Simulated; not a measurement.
Geometry relaxation of Ta (part 1 of 2)

- system: Ta (P6₃/mmc, 2 atoms in the cell)
- method: DFT, PBEsol, PAW with the program's default frozen-core files, scalar-relativistic, no spin polarisation

Its volume is 0.40 times that of the source entry. It belongs to a series of runs on one base structure; here: shape and atoms relaxed at 0.4 of the volume. Figures and captions count atoms from 1; the log counts them from 0 in places.

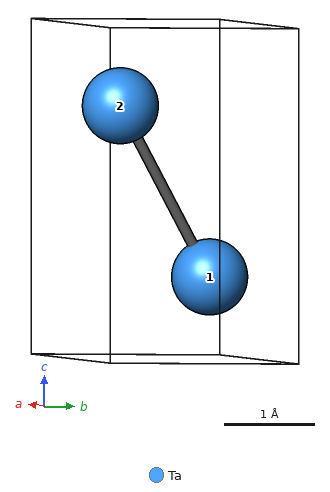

**Figure 1.** The starting structure (ball-and-stick view of the cell of the calculation, seen at an oblique angle; atoms are numbered from 1 in the order of the input). An atom can appear more than once, as a periodic image. Near neighbours in the periodic cell (some may lie outside the picture): Ta has 12 Ta at 2.11 to 2.24 Å.

Input file:
```yaml
crystal:
  lattice:
    - [2.1132445231, 0.0, 0.0]
    - [-1.0566222615, 1.8301234414, 0.0]
    - [0.0, 0.0, 3.7508478783]
  atoms:
    - { symbol: Ta, position: [0.3333333333, 0.6666666667, 0.25] }
    - { symbol: Ta, position: [0.6666666667, 0.3333333333, 0.75] }
kpoints:
  mp_grid: { grid: [17, 17, 9] }
scf:
  occupations: { method: fermi_dirac, width: 0.1 }
hamiltonian:
  xc: pbesol
  pseudopotentials: { kind: paw }
output:
  forces: true
  stress: true
  write_density: true
  write_potential: true
  elf: true
  volumetric_format: npy
relax:
  f_tol: 0.005
  max_steps: 30
  cell: { stress_tol: 0.75, fix: [volume] }
```

Run on 1 thread of Arm Neoverse V2, 24 GiB of memory available, shared host.

Launch command:
```bash
dft run input.yaml --threads 1 --pin off --max-ram 2048MiB --backend cpu --events-out ev --progress --plain --runs-dir out
```

The program's output:
```
Engine: dft, aarch64-unknown-linux-gnu
Pseudopotentials: kind: paw
Pseudopotential: Ta, paw, valence charge 13, recommended cutoff 420 eV (normal), Ta.paw
Functional definition: PBEsol
  exchange = pbesol_x
  correlation = pbesol_c
Crystal: 2 atoms, lattice volume = 14.506 Å³
Basis set: ecut = 420 eV, 301 PW (Γ), exchange–correlation on 30×30×54 points (8 copies of the dense FFT grid, shifted against one another)
Bands: 17, of which v1, the nominal top of the filled ones, is band 13 counted from 1 (12 counted from 0)
Symmetry: 24 space group operations
Space group: P63/mmc (ITA 194), of the structure as read, at distance tolerance 2.4e-5 Å
k-points: 165 of 2601
Non-local potential: Ta, projectors of the file, l = 0: 3, l = 1: 2, l = 2: 2, l = 3: 1
PAW form: soft (Blöchl's): semilocal exchange-correlation on the pseudo side does not see the compensation charge
PAW frozen core: Ta, regenerated for the run's functional, and the local potential with it (the file was generated under x = pbe(κ = 0.804, μ = 0.2195149727645171), c = pbe(β = 0.06672455060314922))
PAW one-centre angular grid: Ta, 590 points (default); XC on 64 Gauss nodes
Initial density: superposition of atomic densities (neutral atoms: chi_scale 0, normalization atom), corrected by the library's trained network
Initial wavefunctions: pseudopotential atomic-orbital guess
Functional: x = pbesol(κ = 0.804, μ = 0.12345679012345678), c = pbesol(β = 0.046)
SCF iter   1: F=—  HF=-19581.414429 eV  |F-HF|=—  |Δ(HF+E_count)|=         —  Δρ=2.69e-1  dr2=5.70e0  ethr=1.77e-3  ⟨swp⟩=5.3  Hψ=13747  notcnv=0
preconditioner: auto → none  [metal: Δε(μ)=0.007 eV  Ē_g=27.695 eV  σ=0.100 eV  W_gap=0.02  n_scr=2 (ndim 8)  ℏωp=45.7 eV  f_vac=0.000  D(μ)=0.76/eV (n_scr^D=2)  sad-step TF]
SCF iter   2: F=—  HF=-19580.492908 eV  |F-HF|=—  |Δ(HF+E_count)|=   9.22e-1  Δρ=1.64e-1  dr2=2.17e0  ethr=1.77e-3  ⟨swp⟩=2.6  Hψ=6603  notcnv=0  defer=2
SCF iter   3: F=—  HF=-19579.573938 eV  |F-HF|=—  |Δ(HF+E_count)|=   9.19e-1  Δρ=6.12e-3  dr2=1.63e-3  ethr=1.77e-3  ⟨swp⟩=3.0  Hψ=6217  notcnv=0  defer=2
SCF iter   4: F=—  HF=-19579.578938 eV  |F-HF|=—  |Δ(HF+E_count)|=   5.00e-3  Δρ=1.65e-3  dr2=1.44e-4  ethr=6.27e-6  ⟨swp⟩=2.1  Hψ=5926  notcnv=0  defer=2
SCF iter   5: F=—  HF=-19579.578901 eV  |F-HF|=—  |Δ(HF+E_count)|=   3.70e-5  Δρ=1.58e-4  dr2=1.87e-6  ethr=5.53e-7  ⟨swp⟩=2.6  Hψ=4530  notcnv=0  defer=2
SCF iter   6: F=—  HF=-19579.578899 eV  |F-HF|=—  |Δ(HF+E_count)|=   1.94e-6  Δρ=2.11e-5  dr2=1.29e-8  ethr=3.85e-10  ⟨swp⟩=8.9  Hψ=18770  notcnv=0
SCF iter   7: F=-19579.578899 eV  HF=-19579.578899 eV  |F-HF|=1.27e-10  |Δ(HF+E_count)|=   5.74e-9  Δρ=2.16e-6  dr2=2.70e-10  ethr=4.98e-11  ⟨swp⟩=5.9  Hψ=15052  notcnv=0
SCF 1 converged in 7 iterations: F = -19579.578899 eV  dr2 = 2.70e-10
  greatest PAW one-centre occupation: 1.000 electrons in one spin orbital (limit 2), on the Ta atom at site 1 (counted from 0), in its partial waves of l = 1
relax step   1: F+E_penalty+E_count = -19579.57889904 eV  Δ(F+E_penalty+E_count) = +0.000e0 eV  max|allowed force component| = 1.943e-16 eV/Å  Δτ_max = 0.0000 Å  P = +1053.411 GPa  Ω = 14.506 Å³  fix = [volume]  reactions: volume +1053.411 GPa  (7 SCF iters, accepted)
Basis set: ecut = 420 eV, 287 PW (Γ), exchange–correlation on 30×30×54 points (8 copies of the dense FFT grid, shifted against one another)
Initial density: handed on by an earlier stage of this run
Initial wavefunctions: those handed on with the density
iter 1 solved again at ethr=1.10e-4 eV; its pass at ethr=3.10e-3 eV (dr2=2.87e-2 eV) is discarded
SCF iter   1: F=—  HF=-19579.974906 eV  |F-HF|=—  |Δ(HF+E_count)|=         —  Δρ=1.73e-2  dr2=2.89e-2  ethr=1.10e-4  ⟨swp⟩=1.0  Hψ=19361  notcnv=0
preconditioner: auto → none  [metal: Δε(μ)=0.011 eV  Ē_g=27.845 eV  σ=0.100 eV  W_gap=0.03  n_scr=2 (ndim 8)  ℏωp=45.7 eV  f_vac=0.000  D(μ)=0.70/eV (n_scr^D=2)]
SCF iter   2: F=—  HF=-19579.962212 eV  |F-HF|=—  |Δ(HF+E_count)|=   1.27e-2  Δρ=5.74e-3  dr2=2.73e-3  ethr=1.10e-4  ⟨swp⟩=2.3  Hψ=4453  notcnv=0
SCF iter   3: F=—  HF=-19579.961020 eV  |F-HF|=—  |Δ(HF+E_count)|=   1.19e-3  Δρ=7.24e-4  dr2=1.74e-5  ethr=1.05e-5  ⟨swp⟩=2.8  Hψ=4802  notcnv=0
SCF iter   4: F=—  HF=-19579.961016 eV  |F-HF|=—  |Δ(HF+E_count)|=   3.78e-6  Δρ=1.10e-5  dr2=3.48e-9  ethr=6.69e-8  ⟨swp⟩=1.3  Hψ=3170  notcnv=0
iter 5 did not close the SCF: its close was put off for the readings that it lacked (scf_convergence_deferred on its scf_iter line)
SCF iter   5: F=-19579.961016 eV  HF=-19579.961016 eV  |F-HF|=1.02e-10  |Δ(HF+E_count)|=   6.65e-9  Δρ=2.58e-6  dr2=1.88e-10  ethr=1.34e-11  ⟨swp⟩=3.2  Hψ=6130  notcnv=0
SCF iter   6: F=-19579.961016 eV  HF=-19579.961016 eV  |F-HF|=1.82e-11  |Δ(HF+E_count)|=  1.20e-10  Δρ=4.11e-7  dr2=1.23e-11  ethr=1.00e-12  ⟨swp⟩=4.4  Hψ=14294  notcnv=0
SCF 2 converged in 6 iterations: F = -19579.961016 eV  dr2 = 1.23e-11
relax step   2: F+E_penalty+E_count = -19579.96101588 eV  Δ(F+E_penalty+E_count) = -3.821e-1 eV  max|allowed force component| = 4.626e-17 eV/Å  Δτ_max = 0.0000 Å  P = +1035.294 GPa  Ω = 14.506 Å³  energy of the carried Pulay correction = -1.447e-4 eV  fix = [volume]  reactions: volume +1035.294 GPa  (6 SCF iters, dr2 threshold 2.00e-7 eV, accepted)
iter 1 solved again at ethr=7.43e-6 eV; its pass at ethr=3.10e-3 eV (dr2=1.93e-3 eV) is discarded
SCF iter   1: F=—  HF=-19579.970869 eV  |F-HF|=—  |Δ(HF+E_count)|=         —  Δρ=4.56e-3  dr2=1.94e-3  ethr=7.43e-6  ⟨swp⟩=1.4  Hψ=17683  notcnv=0
preconditioner: auto → none  [metal: Δε(μ)=0.043 eV  Ē_g=27.845 eV  σ=0.100 eV  W_gap=0.11  n_scr=2 (ndim 8)  ℏωp=45.7 eV  f_vac=0.000  D(μ)=0.81/eV (n_scr^D=2)]
SCF iter   2: F=—  HF=-19579.970010 eV  |F-HF|=—  |Δ(HF+E_count)|=   8.58e-4  Δρ=1.49e-3  dr2=1.80e-4  ethr=7.43e-6  ⟨swp⟩=2.2  Hψ=4476  notcnv=0
SCF iter   3: F=—  HF=-19579.969925 eV  |F-HF|=—  |Δ(HF+E_count)|=   8.52e-5  Δρ=1.78e-4  dr2=1.07e-6  ethr=6.94e-7  ⟨swp⟩=2.8  Hψ=4852  notcnv=0
iter 4 did not close the SCF: its close was put off for the readings that it lacked (scf_convergence_deferred on its scf_iter line)
SCF iter   4: F=-19579.969925 eV  HF=-19579.969925 eV  |F-HF|=1.20e-10  |Δ(HF+E_count)|=   2.14e-7  Δρ=3.22e-6  dr2=4.20e-10  ethr=4.10e-9  ⟨swp⟩=1.3  Hψ=3188  notcnv=0
iter 5 did not close the SCF: its close was put off for the readings that it lacked (scf_convergence_deferred on its scf_iter line)
SCF iter   5: F=-19579.969925 eV  HF=-19579.969925 eV  |F-HF|=1.82e-11  |Δ(HF+E_count)|=  7.28e-12  Δρ=5.59e-7  dr2=7.32e-12  ethr=1.61e-12  ⟨swp⟩=2.7  Hψ=5411  notcnv=0
SCF iter   6: F=-19579.969925 eV  HF=-19579.969925 eV  |F-HF|=2.18e-11  |Δ(HF+E_count)|=    0.00e0  Δρ=4.27e-8  dr2=9.01e-14  ethr=1.00e-12  ⟨swp⟩=4.1  Hψ=11741  notcnv=0
SCF 3 converged in 6 iterations: F = -19579.969925 eV  dr2 = 9.01e-14
  greatest PAW one-centre occupation: 1.000 electrons in one spin orbital (limit 2), on the Ta atom at site 1 (counted from 0), in its partial waves of l = 0
relax step   3: F+E_penalty+E_count = -19579.96992480 eV  Δ(F+E_penalty+E_count) = -8.909e-3 eV  max|allowed force component| = 1.480e-16 eV/Å  Δτ_max = 0.0000 Å  P = +1033.850 GPa  Ω = 14.506 Å³  energy of the carried Pulay correction = -1.751e-4 eV  fix = [volume]  reactions: volume +1033.850 GPa  (6 SCF iters, dr2 threshold 2.00e-7 eV, accepted)
iter 1 solved again at ethr=2.52e-7 eV; its pass at ethr=3.10e-3 eV (dr2=6.56e-5 eV) is discarded
SCF iter   1: F=—  HF=-19579.970567 eV  |F-HF|=—  |Δ(HF+E_count)|=         —  Δρ=8.37e-4  dr2=6.59e-5  ethr=2.52e-7  ⟨swp⟩=2.0  Hψ=16823  notcnv=0
preconditioner: auto → none  [metal: Δε(μ)=0.021 eV  Ē_g=27.845 eV  σ=0.100 eV  W_gap=0.05  n_scr=2 (ndim 8)  ℏωp=45.7 eV  f_vac=0.000  D(μ)=0.78/eV (n_scr^D=2)]
SCF iter   2: F=—  HF=-19579.970534 eV  |F-HF|=—  |Δ(HF+E_count)|=   3.30e-5  Δρ=2.76e-4  dr2=6.12e-6  ethr=2.52e-7  ⟨swp⟩=2.2  Hψ=4502  notcnv=0
iter 3 did not close the SCF: its close was put off for the readings that it lacked (scf_convergence_deferred on its scf_iter line)
SCF iter   3: F=-19579.970531 eV  HF=-19579.970531 eV  |F-HF|=9.19e-9  |Δ(HF+E_count)|=   2.74e-6  Δρ=3.33e-5  dr2=3.74e-8  ethr=2.36e-8  ⟨swp⟩=2.8  Hψ=4822  notcnv=0
iter 4 did not close the SCF: its close was put off for the readings that it lacked (scf_convergence_deferred on its scf_iter line)
SCF iter   4: F=-19579.970531 eV  HF=-19579.970531 eV  |F-HF|=7.28e-12  |Δ(HF+E_count)|=   8.25e-9  Δρ=6.05e-7  dr2=1.69e-11  ethr=1.44e-10  ⟨swp⟩=1.3  Hψ=3172  notcnv=0
iter 5 did not close the SCF: its close was put off for the readings that it lacked (scf_convergence_deferred on its scf_iter line)
SCF iter   5: F=-19579.970531 eV  HF=-19579.970531 eV  |F-HF|=3.64e-12  |Δ(HF+E_count)|=  3.64e-12  Δρ=9.70e-8  dr2=3.07e-13  ethr=1.00e-12  ⟨swp⟩=2.2  Hψ=4198  notcnv=0
iter 6 did not close the SCF: its close was put off for the readings that it lacked (scf_convergence_deferred on its scf_iter line)
SCF iter   6: F=-19579.970531 eV  HF=-19579.970531 eV  |F-HF|=7.28e-12  |Δ(HF+E_count)|=  7.28e-12  Δρ=1.73e-8  dr2=1.03e-14  ethr=1.00e-12  ⟨swp⟩=1.0  Hψ=2805  notcnv=0
SCF iter   7: F=-19579.970531 eV  HF=-19579.970531 eV  |F-HF|=2.55e-11  |Δ(HF+E_count)|=  1.46e-11  Δρ=2.48e-9  dr2=1.52e-16  ethr=1.00e-12  ⟨swp⟩=3.1  Hψ=9850  notcnv=0
SCF 4 converged in 7 iterations: F = -19579.970531 eV  dr2 = 1.52e-16
relax step   4: F+E_penalty+E_count = -19579.97053107 eV  Δ(F+E_penalty+E_count) = -6.063e-4 eV  max|allowed force component| = 4.626e-17 eV/Å  Δτ_max = 0.0000 Å  P = +1034.094 GPa  Ω = 14.506 Å³  energy of the carried Pulay correction = -1.693e-4 eV  fix = [volume]  reactions: volume +1034.094 GPa  (7 SCF iters, dr2 threshold 2.00e-7 eV, accepted)
Basis set: ecut = 420 eV, 287 PW (Γ), exchange–correlation on 30×30×48 points (8 copies of the dense FFT grid, shifted against one another)
Initial wavefunctions: pseudopotential atomic-orbital guess (no wavefunctions were taken with the density)
iter 1 solved again at ethr=4.52e-9 eV; its pass at ethr=3.10e-3 eV (dr2=1.17e-6 eV) is discarded
SCF iter   1: F=—  HF=-19579.971678 eV  |F-HF|=—  |Δ(HF+E_count)|=         —  Δρ=4.39e-4  dr2=7.55e-7  ethr=4.52e-9  ⟨swp⟩=3.6  Hψ=23776  notcnv=0
preconditioner: auto → none  [metal: Δε(μ)=0.014 eV  Ē_g=27.845 eV  σ=0.100 eV  W_gap=0.03  n_scr=2 (ndim 8)  ℏωp=45.7 eV  f_vac=0.000  D(μ)=0.78/eV (n_scr^D=2)]
SCF iter   2: F=—  HF=-19579.971670 eV  |F-HF|=—  |Δ(HF+E_count)|=   7.89e-6  Δρ=2.20e-4  dr2=1.87e-7  ethr=2.90e-9  ⟨swp⟩=1.0  Hψ=2807  notcnv=0
iter 3 did not close the SCF: its close was put off for the readings that it lacked (scf_convergence_deferred on its scf_iter line)
SCF iter   3: F=-19579.971671 eV  HF=-19579.971671 eV  |F-HF|=1.82e-11  |Δ(HF+E_count)|=   9.17e-7  Δρ=1.63e-6  dr2=9.03e-11  ethr=7.19e-10  ⟨swp⟩=1.0  Hψ=2806  notcnv=0
iter 4 did not close the SCF: its close was put off for the readings that it lacked (scf_convergence_deferred on its scf_iter line)
SCF iter   4: F=-19579.971671 eV  HF=-19579.971671 eV  |F-HF|=7.28e-12  |Δ(HF+E_count)|=  8.00e-11  Δρ=2.78e-7  dr2=2.49e-12  ethr=1.00e-12  ⟨swp⟩=2.6  Hψ=4708  notcnv=0
iter 5 did not close the SCF: its close was put off for the readings that it lacked (scf_convergence_deferred on its scf_iter line)
SCF iter   5: F=-19579.971671 eV  HF=-19579.971671 eV  |F-HF|=7.28e-12  |Δ(HF+E_count)|=  3.64e-12  Δρ=2.20e-8  dr2=1.92e-14  ethr=1.00e-12  ⟨swp⟩=1.0  Hψ=2805  notcnv=0
iter 6 did not close the SCF: its close was put off for the readings that it lacked (scf_convergence_deferred on its scf_iter line)
SCF iter   6: F=-19579.971671 eV  HF=-19579.971671 eV  |F-HF|=7.28e-12  |Δ(HF+E_count)|=  3.64e-12  Δρ=2.86e-9  dr2=2.36e-16  ethr=1.00e-12  ⟨swp⟩=1.0  Hψ=2805  notcnv=0
SCF iter   7: F=-19579.971671 eV  HF=-19579.971671 eV  |F-HF|=1.09e-11  |Δ(HF+E_count)|=  3.64e-12  Δρ=5.02e-10  dr2=7.81e-18  ethr=1.00e-12  ⟨swp⟩=2.4  Hψ=8495  notcnv=0
SCF 5 converged in 7 iterations: F = -19579.971671 eV  dr2 = 7.81e-18
relax step   5: F+E_penalty+E_count = -19579.97167055 eV  Δ(F+E_penalty+E_count) = -1.139e-3 eV  max|allowed force component| = 5.551e-17 eV/Å  Δτ_max = 0.0000 Å  P = +1034.101 GPa  Ω = 14.506 Å³  fix = [volume]  reactions: volume +1034.101 GPa  stress off target by 1.48e-1 GPa on what of the cell is left free  SCF on the basis re-selected at this cell (its energy is not comparable with the rows above)  (7 SCF iters)
```

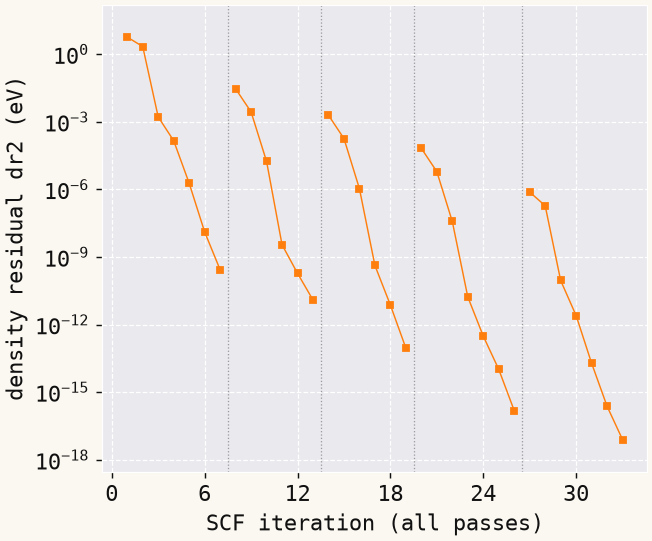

**Figure 2.** Convergence of the self-consistent field: density residual dr2 against the SCF iteration. The dotted lines part the SCF passes of the relaxation: geometry steps, rejected trials and re-solves on a re-selected basis. The 5 passes take 6 to 7 iterations each, 33 in all.

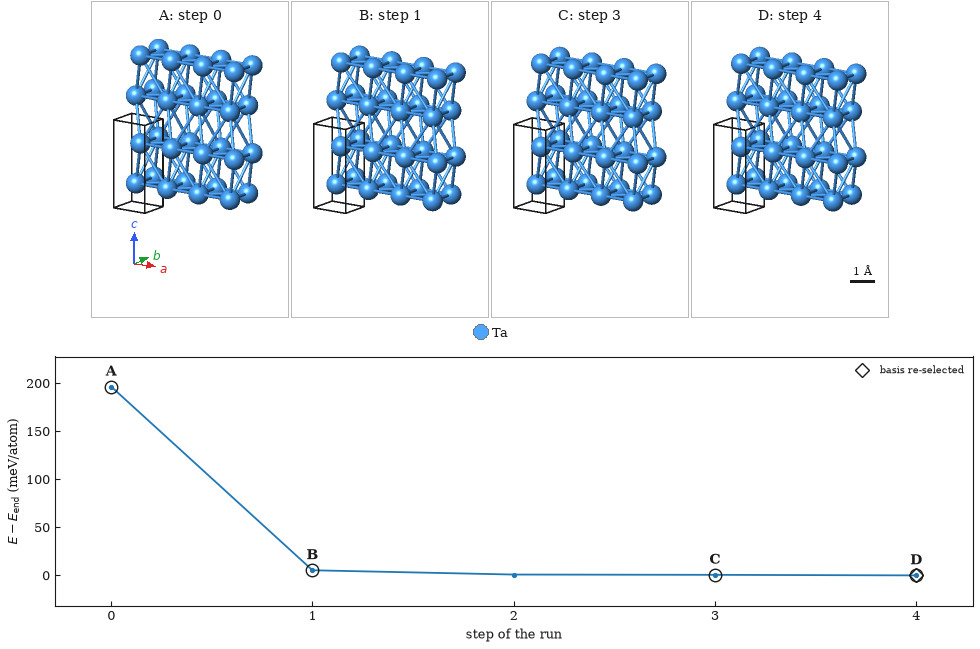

**Figure 3.** Frames of the relaxation (ball-and-stick view of the cell of the calculation, repeated 4 × 2 × 2, seen slightly off an axis) above the curves, on which the letters mark them (the first geometry is step 0 here and step 1 in the log).

Timing: the run behind this (2 atoms in its input) took 12 s of wall time on one thread of Arm Neoverse V2. The machine was shared with other jobs. The program was a development build.
